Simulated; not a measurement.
## Run report: CoN3O3, geometry relaxation

CoN3O3 (Co(NO)3), computed with RKS PBE0-D4/def2-SVP.

Figures and captions count atoms from 1; the log counts them from 0 in places.

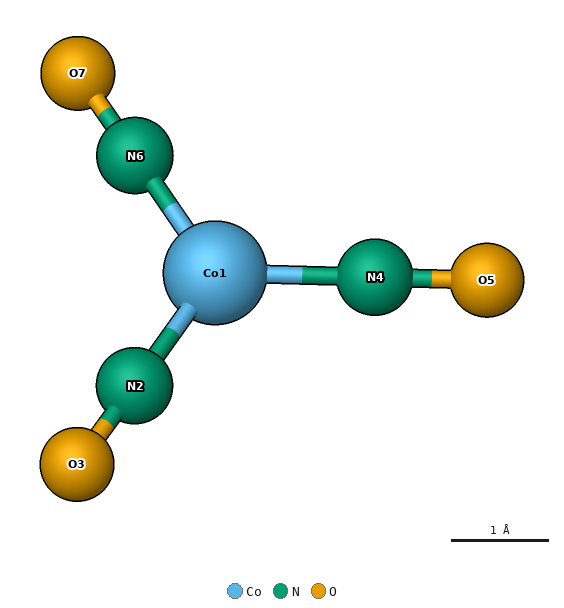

Fig. 1: The input geometry (ball-and-stick view, seen at a tilt; atoms are numbered from 1 in the order of the input). Sticks mark near contacts. Bond lengths as drawn: Co–N 1.66 Å and N–O 1.17 Å.

**Results in brief**

```csv
quantity,value
outcome,converged
total energy,−48202.8721 eV
mean-field energy,−48202.7305 eV
largest force (length of the vector) at the end,0.003 eV/Å
hardware,"1 thread of Arm Neoverse N1, 60 GiB of memory available, shared host"
wall time,66 s
peak memory,0.29 GiB
```

**Remarks**

The run takes a singlet; with an open-shell metal another spin state may lie lower.

**Input**
```yaml
crystal:
  periodic: [false, false, false]
  atoms:
    - { symbol: Co, position_ang: [-0.003746, 0.006476, -0.00175] }
    - { symbol: "N", position_ang: [1.660203, 0.003962, -0.005234] }
    - { symbol: O, position_ang: [2.828812, -0.007479, -0.005867] }
    - { symbol: "N", position_ang: [-0.840929, 1.445154, -0.001622] }
    - { symbol: O, position_ang: [-1.428228, 2.455643, 0.00024] }
    - { symbol: "N", position_ang: [-0.823675, -1.441412, 0.004539] }
    - { symbol: O, position_ang: [-1.392428, -2.462344, 0.009694] }
basis:
  gaussian: { orbitals: def2-SVP }
hamiltonian:
  xc: pbe0
  dispersion: d4
output:
  forces: true
relax:
  f_tol: 0.003
  max_steps: 120
```

Launched with:
```bash
dft run input.yaml --threads 1 --pin off --max-ram 2560MiB --backend cpu --events-out ev --progress --plain --runs-dir out
```

**What the program printed**
```
The last accepted step is kept in [file] (removed where the run ends without a failure and the disk answers)
Engine: dft, aarch64-unknown-linux-gnu
Functional definition: PBE0
  parameter a = 0.25
  parameter kappa = 0.804
  parameter beta = 0.06672455060314922
  exchange = (1 - a)*pbe_x(kappa = kappa, mu = beta*pi^2/3) + a*exact_x
  correlation = pbe_c(beta = beta)
1255 factors; integrals over basis functions are off by at most 3.4e-4 eV
mean field evaluation 1: about -48190.3862 eV, gradient 9.3e1 eV
mean field evaluation 2: about -47738.4065 eV, gradient 3.5e2 eV
mean field evaluation 4: about -48162.0945 eV, gradient 1.6e2 eV
mean field evaluation 8: about -48202.4694 eV, gradient 2.1e-2 eV
mean field -48202.63887617 eV, -1771.4143057771 hartree, gradient 2.3e-5 eV, S^2 0.000000; 0 other end points of the search recorded, 0 dependent functions left out
the calculation of the forces begins
reference -48202.63891118 eV, -1771.4143070638 hartree; 36, 36 occupied and 79, 79 virtual orbitals, 1255 factors
relax step   1: F+E_penalty+E_count = -48202.77818457 eV  Δ(F+E_penalty+E_count) = +0.000e0 eV  max|allowed force component| = 2.156e0 eV/Å  Δτ_max = 0.0000 Å  (68 SCF iters, accepted)
these checks for a lower state are left out or cut short: starts, cluster_reference, orbital_swaps, neighbouring_geometries, increment
1255 factors; integrals over basis functions are off by at most 3.2e-4 eV
mean field evaluation 16: about -48202.7238 eV, gradient 4.5e-1 eV
mean field -48202.72435090 eV, -1771.4174469154 hartree, gradient 2.8e-5 eV, S^2 0.000000; 0 other end points of the search recorded, 0 dependent functions left out
the calculation of the forces begins
reference -48202.72438634 eV, -1771.4174482180 hartree; 36, 36 occupied and 79, 79 virtual orbitals, 1255 factors
relax step   2: F+E_penalty+E_count = -48202.86503826 eV  Δ(F+E_penalty+E_count) = -8.685e-2 eV  max|allowed force component| = 2.636e-1 eV/Å  Δτ_max = 0.0309 Å  (46 SCF iters, accepted)
these checks for a lower state are left out or cut short: starts, cluster_reference, orbital_swaps, neighbouring_geometries, increment
1255 factors; integrals over basis functions are off by at most 3.1e-4 eV
mean field -48202.72988703 eV, -1771.4176503644 hartree, gradient 8.9e-6 eV, S^2 0.000000; 0 other end points of the search recorded, 0 dependent functions left out
the calculation of the forces begins
reference -48202.72992245 eV, -1771.4176516662 hartree; 36, 36 occupied and 79, 79 virtual orbitals, 1255 factors
relax step   3: F+E_penalty+E_count = -48202.87134425 eV  Δ(F+E_penalty+E_count) = -6.306e-3 eV  max|allowed force component| = 1.415e-1 eV/Å  Δτ_max = 0.0128 Å  (48 SCF iters, accepted)
these checks for a lower state are left out or cut short: starts, cluster_reference, orbital_swaps, neighbouring_geometries, increment
1255 factors; integrals over basis functions are off by at most 3.0e-4 eV
mean field evaluation 32: about -48202.7305 eV, gradient 1.6e-3 eV
mean field -48202.73048932 eV, -1771.4176724983 hartree, gradient 8.8e-6 eV, S^2 0.000000; 0 other end points of the search recorded, 0 dependent functions left out
the calculation of the forces begins
reference -48202.73052472 eV, -1771.4176737992 hartree; 36, 36 occupied and 79, 79 virtual orbitals, 1255 factors
relax step   4: F+E_penalty+E_count = -48202.87205038 eV  Δ(F+E_penalty+E_count) = -7.061e-4 eV  max|allowed force component| = 2.775e-3 eV/Å  Δτ_max = 0.0118 Å  (47 SCF iters, accepted)
```

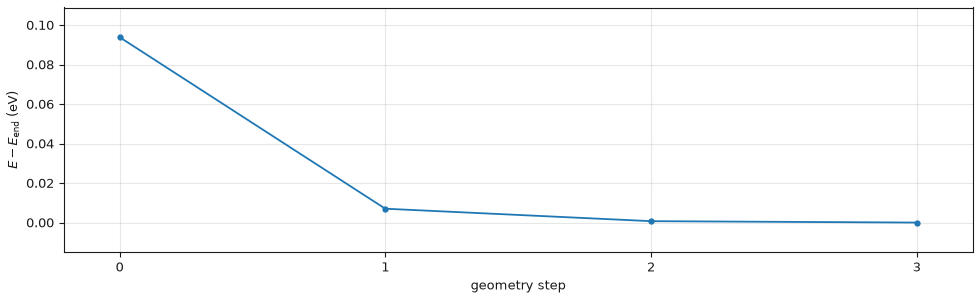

Fig. 2: Progress of the relaxation, step by step (the first geometry is step 0 here and step 1 in the log).

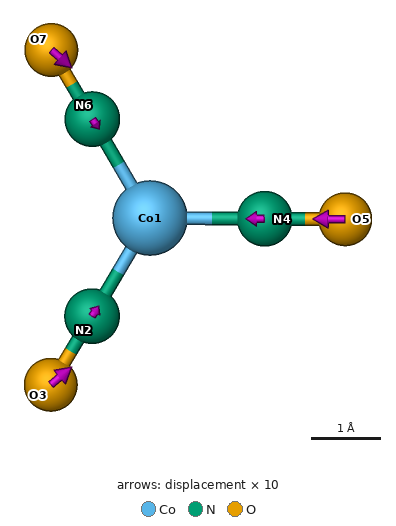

Fig. 3: The starting structure with the displacements as pink arrows, magnified 10 times (ball-and-stick view, seen on its broad side). The two geometries are laid on each other by the best rigid fit. After 3 geometry steps the energy has fallen by 0.094 eV. Largest force component: 2.2 eV/Å at the start, 0.0028 eV/Å at the end. The largest move after the best rigid fit is that of O5, 0.049 Å. By element the largest moves are O 0.049 Å, N 0.029 Å, Co 0.006 Å. Among the contacts that change: Co1–N2 1.664 → 1.642 Å, N2–O3 1.169 → 1.149 Å. (Atoms are counted from 1 in the order of the input.)

```
1255 factors; integrals over basis functions are off by at most 3.0e-4 eV
mean field -48202.73048932 eV, -1771.4176724983 hartree, gradient 8.8e-6 eV, S^2 0.000000; 1 other end points of the search recorded, 0 dependent functions left out
the calculation of the forces begins
reference -48202.73052472 eV, -1771.4176737992 hartree; 36, 36 occupied and 79, 79 virtual orbitals, 1255 factors
Total energy: -48202.87208578 eV, -1771.4228760721 hartree
Atom 0 at    -0.000660     0.001057     0.000021 Å, force    -0.001401     0.001501    -0.002582 eV/Å
Atom 1 at     1.641162     0.004969    -0.004285 Å, force     0.002775    -0.000030     0.001185 eV/Å
Atom 2 at     2.789739     0.006275    -0.007195 Å, force    -0.000900     0.001061    -0.000374 eV/Å
Atom 3 at    -0.826224     1.420456    -0.000781 Å, force    -0.000180     0.000640     0.001444 eV/Å
Atom 4 at    -1.403628     2.413389    -0.001145 Å, force     0.001307    -0.002367    -0.000521 eV/Å
Atom 5 at    -0.815725    -1.424187     0.004920 Å, force    -0.001312    -0.002361     0.001257 eV/Å
Atom 6 at    -1.384653    -2.421959     0.008466 Å, force    -0.000289     0.001557    -0.000410 eV/Å
Dipole moment:     0.000044    -0.000090    -0.000073 e Å
```

**Trajectory as extended XYZ (Å, eV, eV/Å), 4 frames, from step=1 to step=4**
```
7
Properties=species:S:1:pos:R:3:forces:R:3 step=1 energy=-48202.77819
Co   -0.0037    0.0065   -0.0018    0.0039  -0.0063   0.0005
N     1.6602    0.0040   -0.0052    1.3672  -0.0250   0.0018
O     2.8288   -0.0075   -0.0059   -2.1563   0.0286   0.0004
N    -0.8409    1.4452   -0.0016   -0.6837   1.1790   0.0047
O    -1.4282    2.4556    0.0002    1.0832  -1.8649  -0.0042
N    -0.8237   -1.4414    0.0045   -0.6595  -1.1991   0.0056
O    -1.3924   -2.4623    0.0097    1.0450   1.8876  -0.0089
7
Properties=species:S:1:pos:R:3:forces:R:3 step=2 energy=-48202.86504
Co   -0.0034    0.0059   -0.0023    0.0020  -0.0029   0.0075
N     1.6495    0.0041   -0.0052   -0.2636  -0.0076  -0.0015
O     2.7990   -0.0062   -0.0056   -0.1312   0.0095   0.0004
N    -0.8350    1.4350   -0.0017    0.1343  -0.2286  -0.0021
O    -1.4127    2.4289    0.0005    0.0661  -0.1149   0.0001
N    -0.8185   -1.4320    0.0044    0.1339   0.2265  -0.0054
O    -1.3788   -2.4358    0.0099    0.0585   0.1181   0.0011
7
Properties=species:S:1:pos:R:3:forces:R:3 step=3 energy=-48202.87134
Co   -0.0031    0.0054    0.0090    0.0006  -0.0016  -0.1415
N     1.6402    0.0042   -0.0037   -0.1038  -0.0066   0.0709
O     2.7882   -0.0049   -0.0108    0.0487   0.0077  -0.0232
N    -0.8298    1.4262   -0.0002    0.0536  -0.0898   0.0705
O    -1.4068    2.4188   -0.0048   -0.0247   0.0413  -0.0230
N    -0.8141   -1.4238    0.0058    0.0552   0.0885   0.0682
O    -1.3745   -2.4259    0.0046   -0.0295  -0.0394  -0.0218
7
Properties=species:S:1:pos:R:3:forces:R:3 step=4 energy=-48202.87205
Co   -0.0007    0.0011    0.0000   -0.0014   0.0015  -0.0026
N     1.6412    0.0050   -0.0043    0.0028   0.0000   0.0012
O     2.7897    0.0063   -0.0072   -0.0009   0.0011  -0.0004
N    -0.8262    1.4205   -0.0008   -0.0002   0.0006   0.0014
O    -1.4036    2.4134   -0.0011    0.0013  -0.0024  -0.0005
N    -0.8157   -1.4242    0.0049   -0.0013  -0.0024   0.0013
O    -1.3847   -2.4220    0.0085   -0.0003   0.0016  -0.0004
```
